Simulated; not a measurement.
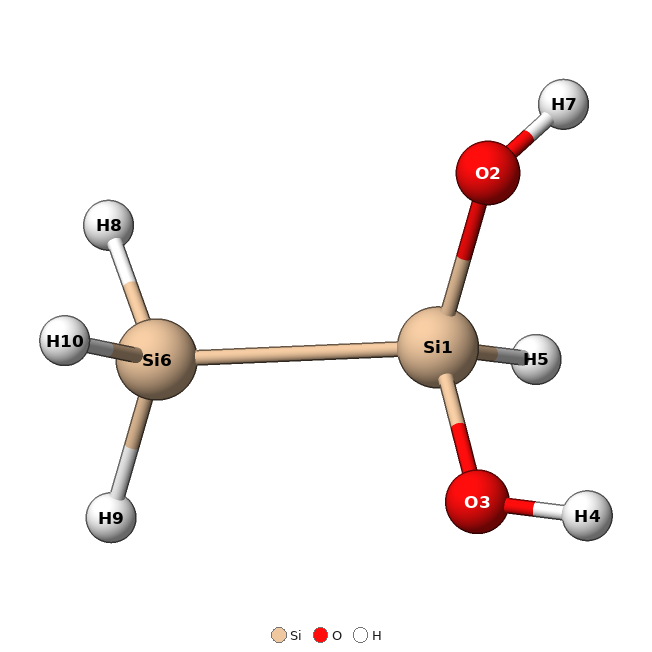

Sticks follow a distance rule. Harmonic vibrations computed with RKS PBE0-D4/def2-TZVP at a stationary point of the same level.

Is this a minimum or a saddle point?

A minimum: no imaginary frequency, and the lowest mode lies at 44 cm⁻¹.

List the wavenumbers.

24 modes: 44, 93, 146, 208, 231, 342, 421, 511, 517, 744, 769, 821, 853, 870, 930, 936, 942, 966, 2153, 2213, 2222, 2229, 3907, 3932 cm⁻¹.

Timing: the PBE0-D4/def2-TZVP vibrational analysis behind this (10 atoms in its input) took 50 s on 4 threads of Intel Xeon Platinum 8488C. The host was shared, and the program was a development build.
